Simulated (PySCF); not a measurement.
## Electronic structure of C$_{2}$H$_{6}$BF (SMILES CB(C)[F+]) (charge +1, doublet) in real space

```xyz
10

C    -1.3148    0.2451   -0.1346
B    -0.0004   -0.4712    0.4702
C     1.3290    0.1240   -0.2340
F    -0.0050   -1.3781    1.3634
H    -1.8156   -0.6574   -0.5410
H    -1.2193    1.0369   -0.8813
H    -1.7475    0.6139    0.8180
H     1.8678    0.4282    0.6867
H     1.6987   -0.8169   -0.6903
H     1.2540    0.9360   -0.9611
```

Geometry: PBE0-D3(BJ)/ma-def2-SVP.

Theory: DFT single point, gas phase, functional wB97X in PySCF 2.14.0, density-fitted response routines.

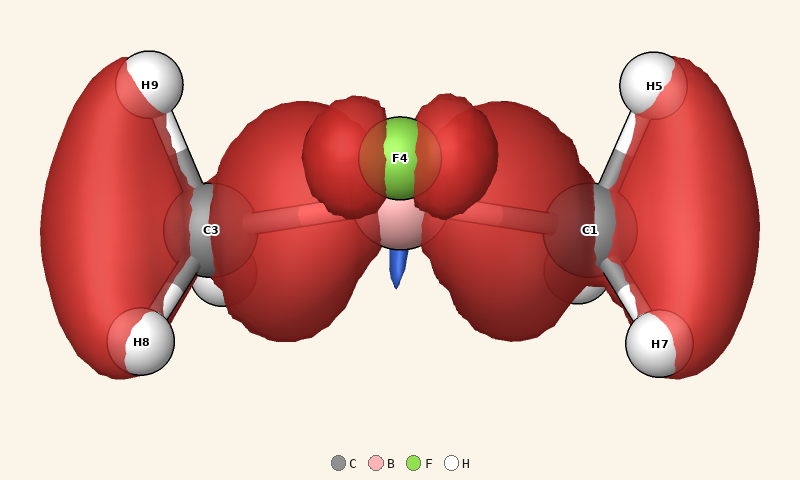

Figure 1. Isosurfaces of the spin density at +0.03 (red) and −0.03 e/Å³ (blue), seen from one side.

Describe the spin distribution.

Answer. The unpaired spin (1 electron) lies mostly on C1 (about 0.3), C3 (about 0.3) and B2 (about 0.2), in electrons by Hirshfeld's partition.

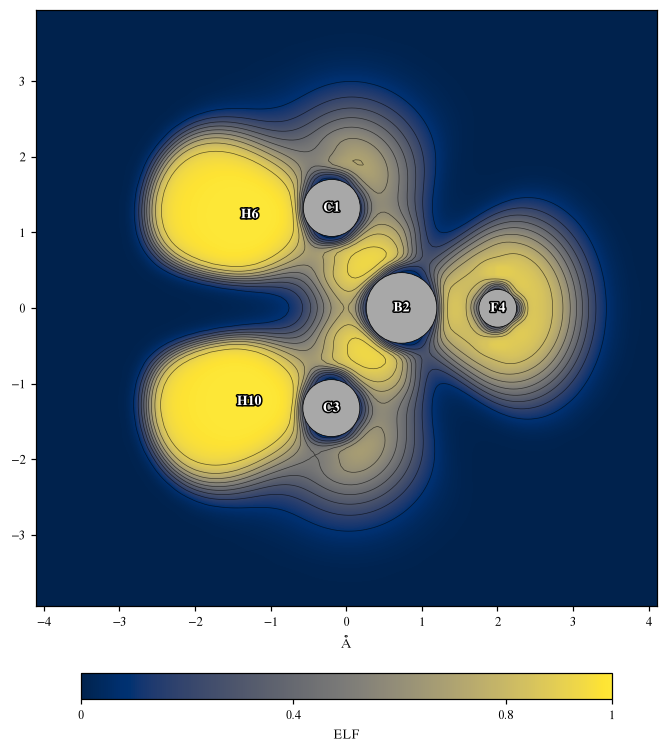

Figure 2. ELF on the plane of atoms B2, C3 and H10. Grey discs cover the atomic cores.

What do the fields say about this system?

Answer. The plane passes through C, B, F and H nuclei.
B–F (1.27 Å): the ELF peaks at about 0.85 between the atoms: a short, strongly polar bond.
C–B (1.61 Å): the ELF peaks at about 0.95 between the atoms: localised, covalent bonding.
C–H (1.09 Å): the ELF climbs to about 1 towards the hydrogen, as it does in any bond to H: a covalent bond by its length.
The ELF also peaks beside F4, away from the bonds: non-bonding electrons, paired or unpaired.

Run time: the PySCF run behind this (10 atoms in its input) took 8.8 s of wall time on one thread of Intel Xeon 6975P-C, with a peak memory of 0.66 GiB. The host was shared with other jobs.
